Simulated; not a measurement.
# Molecular dynamics, with input and output: HfNH₃BrCl₃ (part 1 of 3)

HfNH₃BrCl₃, computed with RKS PBE/def2-SVP.

It belongs to a series of runs on one base structure; here: dynamics from the highest image of the converged band. Figures and captions count atoms from 1; the log counts them from 0 in places.

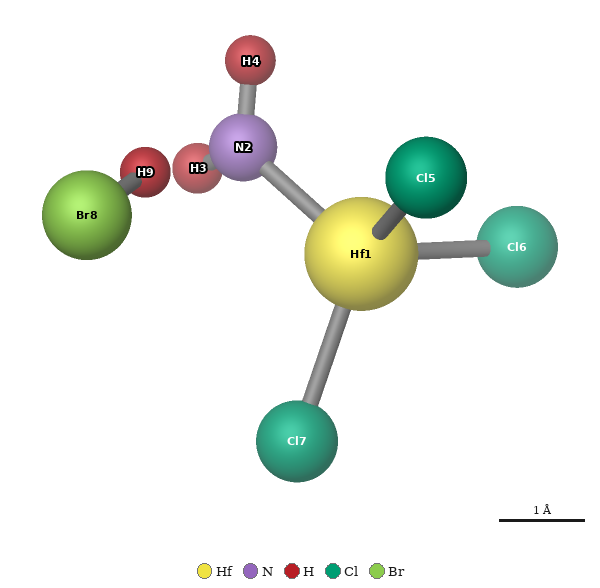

**Figure 1.** The structure as given in the input (ball-and-stick view, seen at a tilt; atoms are numbered from 1 in the order of the input). Sticks mark near contacts. Bond lengths as drawn: Br–H 1.51 Å, Cl–Hf 2.35 Å, Hf–N 2.07 Å and H–N 1.03 Å.

## Input file
```yaml
crystal:
  periodic: [false, false, false]
  atoms:
    - { symbol: Hf, position_ang: [0.006904, 0.027843, 0.070676] }
    - { symbol: "N", position_ang: [0.067517, -0.074159, 2.134189] }
    - { symbol: H, position_ang: [-0.752896, -0.324554, 2.704401] }
    - { symbol: H, position_ang: [0.674004, 0.531748, 2.705112] }
    - { symbol: Cl, position_ang: [2.168192, 0.388051, -0.776984] }
    - { symbol: Cl, position_ang: [-1.174679, 1.998233, -0.40212] }
    - { symbol: Cl, position_ang: [-1.328566, -1.708995, -0.777482] }
    - { symbol: Br, position_ang: [1.70818, -2.808201, 1.681748] }
    - { symbol: H, position_ang: [0.964146, -1.568365, 2.118061] }
basis:
  gaussian: { orbitals: def2-SVP }
hamiltonian:
  xc: pbe
md:
  timestep: 0.5
  n_steps: 200
  ensemble: nve
  temperature: 300.0
  initial_velocities: maxwell_boltzmann
  seed: 4879
```

Command:
```bash
dft run input.yaml --threads 4 --pin off --max-ram 5120MiB --backend cpu --events-out ev --progress --plain --runs-dir out
```

## What the program printed
```
Engine: dft, aarch64-unknown-linux-gnu
Functional definition: PBE
  parameter kappa = 0.804
  parameter beta = 0.06672455060314922
  exchange = pbe_x(kappa = kappa, mu = beta*pi^2/3)
  correlation = pbe_c(beta = beta)
1590 factors; their error is unknown
mean field evaluation 1: about -110411.0441 eV, gradient 6.4e1 eV
mean field evaluation 2: about -110346.6607 eV, gradient 1.6e2 eV
mean field evaluation 4: about -110418.5499 eV, gradient 1.9e1 eV
mean field evaluation 8: about -110419.5177 eV, gradient 9.8e-2 eV
mean field evaluation 16: about -110419.3686 eV, gradient 6.3e-5 eV
mean field -110419.36857100 eV, -4057.8369500482 hartree, gradient 6.3e-5 eV, S^2 0.000000; 0 other end points of the search recorded, 0 dependent functions left out
the calculation of the forces begins
reference -110419.36865028 eV, -4057.8369529614 hartree; 54, 54 occupied and 93, 93 virtual orbitals, 1590 factors
md step     0: t =     0.00 fs  T =   300.0 K  F+E_penalty+E_count = -110419.36857100 eV  E_kin = 0.271446 eV  conserved = -110419.09712500 eV  (28 SCF iters)
these checks for a lower state are left out or cut short: starts, cluster_reference, orbital_swaps, neighbouring_geometries, increment
1590 factors; their error is unknown
mean field -110419.36810856 eV, -4057.8369330539 hartree, gradient 1.2e-5 eV, S^2 0.000000; 0 other end points of the search recorded, 0 dependent functions left out
the calculation of the forces begins
reference -110419.36818782 eV, -4057.8369359666 hartree; 54, 54 occupied and 93, 93 virtual orbitals, 1590 factors
md step     1: t =     0.50 fs  T =   299.5 K  F+E_penalty+E_count = -110419.36810856 eV  E_kin = 0.270983 eV  conserved = -110419.09712563 eV  (31 SCF iters)
[... from here on the SCF iterations and repeated set-up lines of each step are left out, up to the last step ...]
md step     2: t =     1.00 fs  T =   298.0 K  F+E_penalty+E_count = -110419.36672708 eV  E_kin = 0.269604 eV  conserved = -110419.09712325 eV  (30 SCF iters)
md step     3: t =     1.50 fs  T =   295.5 K  F+E_penalty+E_count = -110419.36447349 eV  E_kin = 0.267355 eV  conserved = -110419.09711812 eV  (31 SCF iters)
md step     4: t =     2.00 fs  T =   292.1 K  F+E_penalty+E_count = -110419.36143878 eV  E_kin = 0.264328 eV  conserved = -110419.09711067 eV  (30 SCF iters)
md step     5: t =     2.50 fs  T =   288.1 K  F+E_penalty+E_count = -110419.35775007 eV  E_kin = 0.260649 eV  conserved = -110419.09710153 eV  (31 SCF iters)
md step     6: t =     3.00 fs  T =   283.4 K  F+E_penalty+E_count = -110419.35356063 eV  E_kin = 0.256469 eV  conserved = -110419.09709122 eV  (31 SCF iters)
md step     7: t =     3.50 fs  T =   278.5 K  F+E_penalty+E_count = -110419.34904027 eV  E_kin = 0.251959 eV  conserved = -110419.09708086 eV  (31 SCF iters)
md step     8: t =     4.00 fs  T =   273.3 K  F+E_penalty+E_count = -110419.34436324 eV  E_kin = 0.247293 eV  conserved = -110419.09707052 eV  (30 SCF iters)
md step     9: t =     4.50 fs  T =   268.2 K  F+E_penalty+E_count = -110419.33969999 eV  E_kin = 0.242639 eV  conserved = -110419.09706097 eV  (31 SCF iters)
md step    10: t =     5.00 fs  T =   263.2 K  F+E_penalty+E_count = -110419.33520688 eV  E_kin = 0.238154 eV  conserved = -110419.09705273 eV  (31 SCF iters)
md step    11: t =     5.50 fs  T =   258.6 K  F+E_penalty+E_count = -110419.33101835 eV  E_kin = 0.233972 eV  conserved = -110419.09704628 eV  (32 SCF iters)
md step    12: t =     6.00 fs  T =   254.4 K  F+E_penalty+E_count = -110419.32723995 eV  E_kin = 0.230198 eV  conserved = -110419.09704186 eV  (31 SCF iters)
md step    13: t =     6.50 fs  T =   250.8 K  F+E_penalty+E_count = -110419.32394345 eV  E_kin = 0.226904 eV  conserved = -110419.09703970 eV  (32 SCF iters)
md step    14: t =     7.00 fs  T =   247.7 K  F+E_penalty+E_count = -110419.32116330 eV  E_kin = 0.224124 eV  conserved = -110419.09703969 eV  (32 SCF iters)
md step    15: t =     7.50 fs  T =   245.2 K  F+E_penalty+E_count = -110419.31889633 eV  E_kin = 0.221854 eV  conserved = -110419.09704216 eV  (32 SCF iters)
md step    16: t =     8.00 fs  T =   243.2 K  F+E_penalty+E_count = -110419.31710189 eV  E_kin = 0.220055 eV  conserved = -110419.09704672 eV  (31 SCF iters)
md step    17: t =     8.50 fs  T =   241.7 K  F+E_penalty+E_count = -110419.31570640 eV  E_kin = 0.218653 eV  conserved = -110419.09705298 eV  (32 SCF iters)
md step    18: t =     9.00 fs  T =   240.4 K  F+E_penalty+E_count = -110419.31460970 eV  E_kin = 0.217549 eV  conserved = -110419.09706038 eV  (52 SCF iters)
md step    19: t =     9.50 fs  T =   239.4 K  F+E_penalty+E_count = -110419.31369385 eV  E_kin = 0.216626 eV  conserved = -110419.09706804 eV  (32 SCF iters)
md step    20: t =    10.00 fs  T =   238.5 K  F+E_penalty+E_count = -110419.31283513 eV  E_kin = 0.215760 eV  conserved = -110419.09707556 eV  (32 SCF iters)
md step    21: t =    10.50 fs  T =   237.4 K  F+E_penalty+E_count = -110419.31191566 eV  E_kin = 0.214834 eV  conserved = -110419.09708189 eV  (31 SCF iters)
md step    22: t =    11.00 fs  T =   236.2 K  F+E_penalty+E_count = -110419.31083722 eV  E_kin = 0.213751 eV  conserved = -110419.09708598 eV  (32 SCF iters)
md step    23: t =    11.50 fs  T =   234.8 K  F+E_penalty+E_count = -110419.30953435 eV  E_kin = 0.212447 eV  conserved = -110419.09708729 eV  (32 SCF iters)
md step    24: t =    12.00 fs  T =   233.1 K  F+E_penalty+E_count = -110419.30798445 eV  E_kin = 0.210899 eV  conserved = -110419.09708585 eV  (32 SCF iters)
md step    25: t =    12.50 fs  T =   231.1 K  F+E_penalty+E_count = -110419.30621288 eV  E_kin = 0.209132 eV  conserved = -110419.09708122 eV  (32 SCF iters)
md step    26: t =    13.00 fs  T =   229.0 K  F+E_penalty+E_count = -110419.30429487 eV  E_kin = 0.207221 eV  conserved = -110419.09707390 eV  (31 SCF iters)
md step    27: t =    13.50 fs  T =   226.9 K  F+E_penalty+E_count = -110419.30234884 eV  E_kin = 0.205284 eV  conserved = -110419.09706462 eV  (31 SCF iters)
md step    28: t =    14.00 fs  T =   224.9 K  F+E_penalty+E_count = -110419.30052390 eV  E_kin = 0.203469 eV  conserved = -110419.09705466 eV  (31 SCF iters)
md step    29: t =    14.50 fs  T =   223.2 K  F+E_penalty+E_count = -110419.29898078 eV  E_kin = 0.201936 eV  conserved = -110419.09704512 eV  (32 SCF iters)
md step    30: t =    15.00 fs  T =   222.0 K  F+E_penalty+E_count = -110419.29787067 eV  E_kin = 0.200833 eV  conserved = -110419.09703768 eV  (31 SCF iters)
md step    31: t =    15.50 fs  T =   221.3 K  F+E_penalty+E_count = -110419.29731207 eV  E_kin = 0.200278 eV  conserved = -110419.09703358 eV  (31 SCF iters)
md step    32: t =    16.00 fs  T =   221.4 K  F+E_penalty+E_count = -110419.29737124 eV  E_kin = 0.200338 eV  conserved = -110419.09703288 eV  (31 SCF iters)
md step    33: t =    16.50 fs  T =   222.2 K  F+E_penalty+E_count = -110419.29805216 eV  E_kin = 0.201015 eV  conserved = -110419.09703694 eV  (30 SCF iters)
md step    34: t =    17.00 fs  T =   223.5 K  F+E_penalty+E_count = -110419.29928950 eV  E_kin = 0.202244 eV  conserved = -110419.09704522 eV  (31 SCF iters)
md step    35: t =    17.50 fs  T =   225.3 K  F+E_penalty+E_count = -110419.30095482 eV  E_kin = 0.203898 eV  conserved = -110419.09705670 eV  (32 SCF iters)
md step    36: t =    18.00 fs  T =   227.4 K  F+E_penalty+E_count = -110419.30286931 eV  E_kin = 0.205799 eV  conserved = -110419.09707028 eV  (32 SCF iters)
md step    37: t =    18.50 fs  T =   229.6 K  F+E_penalty+E_count = -110419.30482128 eV  E_kin = 0.207737 eV  conserved = -110419.09708467 eV  (31 SCF iters)
md step    38: t =    19.00 fs  T =   231.5 K  F+E_penalty+E_count = -110419.30658606 eV  E_kin = 0.209488 eV  conserved = -110419.09709855 eV  (31 SCF iters)
md step    39: t =    19.50 fs  T =   233.0 K  F+E_penalty+E_count = -110419.30794565 eV  E_kin = 0.210835 eV  conserved = -110419.09711091 eV  (32 SCF iters)
md step    40: t =    20.00 fs  T =   233.8 K  F+E_penalty+E_count = -110419.30870531 eV  E_kin = 0.211584 eV  conserved = -110419.09712094 eV  (32 SCF iters)
md step    41: t =    20.50 fs  T =   233.8 K  F+E_penalty+E_count = -110419.30870703 eV  E_kin = 0.211579 eV  conserved = -110419.09712824 eV  (32 SCF iters)
md step    42: t =    21.00 fs  T =   232.9 K  F+E_penalty+E_count = -110419.30783813 eV  E_kin = 0.210706 eV  conserved = -110419.09713214 eV  (32 SCF iters)
md step    43: t =    21.50 fs  T =   230.9 K  F+E_penalty+E_count = -110419.30603789 eV  E_kin = 0.208905 eV  conserved = -110419.09713268 eV  (31 SCF iters)
md step    44: t =    22.00 fs  T =   227.9 K  F+E_penalty+E_count = -110419.30329913 eV  E_kin = 0.206169 eV  conserved = -110419.09712989 eV  (31 SCF iters)
md step    45: t =    22.50 fs  T =   223.9 K  F+E_penalty+E_count = -110419.29966805 eV  E_kin = 0.202544 eV  conserved = -110419.09712397 eV  (32 SCF iters)
md step    46: t =    23.00 fs  T =   219.0 K  F+E_penalty+E_count = -110419.29524159 eV  E_kin = 0.198126 eV  conserved = -110419.09711555 eV  (31 SCF iters)
md step    47: t =    23.50 fs  T =   213.4 K  F+E_penalty+E_count = -110419.29016120 eV  E_kin = 0.193057 eV  conserved = -110419.09710433 eV  (31 SCF iters)
md step    48: t =    24.00 fs  T =   207.2 K  F+E_penalty+E_count = -110419.28460805 eV  E_kin = 0.187517 eV  conserved = -110419.09709124 eV  (31 SCF iters)
md step    49: t =    24.50 fs  T =   200.8 K  F+E_penalty+E_count = -110419.27879288 eV  E_kin = 0.181716 eV  conserved = -110419.09707688 eV  (30 SCF iters)
md step    50: t =    25.00 fs  T =   194.4 K  F+E_penalty+E_count = -110419.27294647 eV  E_kin = 0.175885 eV  conserved = -110419.09706189 eV  (31 SCF iters)
md step    51: t =    25.50 fs  T =   188.2 K  F+E_penalty+E_count = -110419.26730880 eV  E_kin = 0.170262 eV  conserved = -110419.09704709 eV  (32 SCF iters)
md step    52: t =    26.00 fs  T =   182.4 K  F+E_penalty+E_count = -110419.26211713 eV  E_kin = 0.165084 eV  conserved = -110419.09703318 eV  (52 SCF iters)
md step    53: t =    26.50 fs  T =   177.5 K  F+E_penalty+E_count = -110419.25759417 eV  E_kin = 0.160573 eV  conserved = -110419.09702091 eV  (32 SCF iters)
md step    54: t =    27.00 fs  T =   173.4 K  F+E_penalty+E_count = -110419.25393622 eV  E_kin = 0.156925 eV  conserved = -110419.09701098 eV  (32 SCF iters)
md step    55: t =    27.50 fs  T =   170.5 K  F+E_penalty+E_count = -110419.25130204 eV  E_kin = 0.154298 eV  conserved = -110419.09700402 eV  (32 SCF iters)
md step    56: t =    28.00 fs  T =   168.9 K  F+E_penalty+E_count = -110419.24980318 eV  E_kin = 0.152802 eV  conserved = -110419.09700075 eV  (32 SCF iters)
md step    57: t =    28.50 fs  T =   168.5 K  F+E_penalty+E_count = -110419.24949533 eV  E_kin = 0.152494 eV  conserved = -110419.09700110 eV  (32 SCF iters)
md step    58: t =    29.00 fs  T =   169.5 K  F+E_penalty+E_count = -110419.25037445 eV  E_kin = 0.153369 eV  conserved = -110419.09700530 eV  (32 SCF iters)
md step    59: t =    29.50 fs  T =   171.7 K  F+E_penalty+E_count = -110419.25237451 eV  E_kin = 0.155361 eV  conserved = -110419.09701313 eV  (32 SCF iters)
md step    60: t =    30.00 fs  T =   175.0 K  F+E_penalty+E_count = -110419.25537051 eV  E_kin = 0.158346 eV  conserved = -110419.09702436 eV  (32 SCF iters)
md step    61: t =    30.50 fs  T =   179.2 K  F+E_penalty+E_count = -110419.25918430 eV  E_kin = 0.162146 eV  conserved = -110419.09703799 eV  (32 SCF iters)
md step    62: t =    31.00 fs  T =   184.1 K  F+E_penalty+E_count = -110419.26359631 eV  E_kin = 0.166543 eV  conserved = -110419.09705363 eV  (32 SCF iters)
md step    63: t =    31.50 fs  T =   189.3 K  F+E_penalty+E_count = -110419.26835742 eV  E_kin = 0.171287 eV  conserved = -110419.09707012 eV  (32 SCF iters)
md step    64: t =    32.00 fs  T =   194.6 K  F+E_penalty+E_count = -110419.27320495 eV  E_kin = 0.176118 eV  conserved = -110419.09708653 eV  (32 SCF iters)
md step    65: t =    32.50 fs  T =   199.8 K  F+E_penalty+E_count = -110419.27787736 eV  E_kin = 0.180776 eV  conserved = -110419.09710143 eV  (32 SCF iters)
md step    66: t =    33.00 fs  T =   204.5 K  F+E_penalty+E_count = -110419.28213081 eV  E_kin = 0.185016 eV  conserved = -110419.09711497 eV  (31 SCF iters)
md step    67: t =    33.50 fs  T =   208.5 K  F+E_penalty+E_count = -110419.28574882 eV  E_kin = 0.188623 eV  conserved = -110419.09712601 eV  (32 SCF iters)
md step    68: t =    34.00 fs  T =   211.6 K  F+E_penalty+E_count = -110419.28855424 eV  E_kin = 0.191420 eV  conserved = -110419.09713423 eV  (32 SCF iters)
md step    69: t =    34.50 fs  T =   213.6 K  F+E_penalty+E_count = -110419.29041555 eV  E_kin = 0.193276 eV  conserved = -110419.09713940 eV  (32 SCF iters)
md step    70: t =    35.00 fs  T =   214.5 K  F+E_penalty+E_count = -110419.29125073 eV  E_kin = 0.194109 eV  conserved = -110419.09714127 eV  (32 SCF iters)
md step    71: t =    35.50 fs  T =   214.3 K  F+E_penalty+E_count = -110419.29102918 eV  E_kin = 0.193889 eV  conserved = -110419.09713998 eV  (32 SCF iters)
md step    72: t =    36.00 fs  T =   212.9 K  F+E_penalty+E_count = -110419.28977037 eV  E_kin = 0.192635 eV  conserved = -110419.09713551 eV  (32 SCF iters)
md step    73: t =    36.50 fs  T =   210.4 K  F+E_penalty+E_count = -110419.28754195 eV  E_kin = 0.190413 eV  conserved = -110419.09712857 eV  (32 SCF iters)
md step    74: t =    37.00 fs  T =   207.0 K  F+E_penalty+E_count = -110419.28445409 eV  E_kin = 0.187335 eV  conserved = -110419.09711932 eV  (32 SCF iters)
md step    75: t =    37.50 fs  T =   202.9 K  F+E_penalty+E_count = -110419.28065461 eV  E_kin = 0.183546 eV  conserved = -110419.09710831 eV  (32 SCF iters)
md step    76: t =    38.00 fs  T =   198.1 K  F+E_penalty+E_count = -110419.27632125 eV  E_kin = 0.179225 eV  conserved = -110419.09709586 eV  (32 SCF iters)
md step    77: t =    38.50 fs  T =   192.9 K  F+E_penalty+E_count = -110419.27165443 eV  E_kin = 0.174572 eV  conserved = -110419.09708286 eV  (32 SCF iters)
md step    78: t =    39.00 fs  T =   187.7 K  F+E_penalty+E_count = -110419.26686681 eV  E_kin = 0.169798 eV  conserved = -110419.09706910 eV  (32 SCF iters)
md step    79: t =    39.50 fs  T =   182.5 K  F+E_penalty+E_count = -110419.26217697 eV  E_kin = 0.165121 eV  conserved = -110419.09705591 eV  (31 SCF iters)
md step    80: t =    40.00 fs  T =   177.7 K  F+E_penalty+E_count = -110419.25779797 eV  E_kin = 0.160754 eV  conserved = -110419.09704351 eV  (31 SCF iters)
md step    81: t =    40.50 fs  T =   173.4 K  F+E_penalty+E_count = -110419.25393063 eV  E_kin = 0.156898 eV  conserved = -110419.09703234 eV  (32 SCF iters)
md step    82: t =    41.00 fs  T =   169.9 K  F+E_penalty+E_count = -110419.25075616 eV  E_kin = 0.153733 eV  conserved = -110419.09702276 eV  (33 SCF iters)
md step    83: t =    41.50 fs  T =   167.3 K  F+E_penalty+E_count = -110419.24843005 eV  E_kin = 0.151415 eV  conserved = -110419.09701489 eV  (33 SCF iters)
md step    84: t =    42.00 fs  T =   165.9 K  F+E_penalty+E_count = -110419.24707805 eV  E_kin = 0.150069 eV  conserved = -110419.09700921 eV  (33 SCF iters)
md step    85: t =    42.50 fs  T =   165.5 K  F+E_penalty+E_count = -110419.24679176 eV  E_kin = 0.149786 eV  conserved = -110419.09700603 eV  (52 SCF iters)
md step    86: t =    43.00 fs  T =   166.5 K  F+E_penalty+E_count = -110419.24762547 eV  E_kin = 0.150620 eV  conserved = -110419.09700500 eV  (33 SCF iters)
md step    87: t =    43.50 fs  T =   168.6 K  F+E_penalty+E_count = -110419.24959554 eV  E_kin = 0.152589 eV  conserved = -110419.09700657 eV  (32 SCF iters)
md step    88: t =    44.00 fs  T =   172.0 K  F+E_penalty+E_count = -110419.25267784 eV  E_kin = 0.155667 eV  conserved = -110419.09701056 eV  (33 SCF iters)
```

The PBE/def2-SVP dynamics run behind this (9 atoms in its input) took 7 min of wall time on 4 threads of Arm Neoverse V2, with a peak memory of 0.26 GiB. The host was shared, and the program was a development build.
